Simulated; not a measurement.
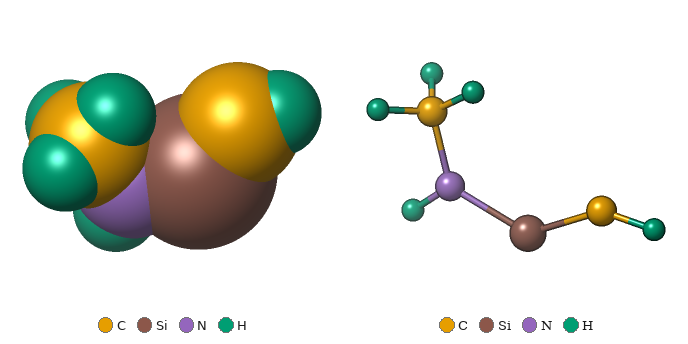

Two views of one molecule.

The geometry was computed by an optimisation with PBE0-D4/def2-TZVP. No frequency run is at hand to confirm it as a minimum.

Identify the structure.

The molecule is C2H5NSi. Coordination: 1 C bent; 1 Si bent; 1 N trigonal planar; 1 C tetrahedral.

Timing: the PBE0-D4/def2-TZVP run behind this (9 atoms in its input) took 58 s of wall time on 2 threads of Arm Neoverse V1. The host was shared, so the time is rough. The program was a development build.
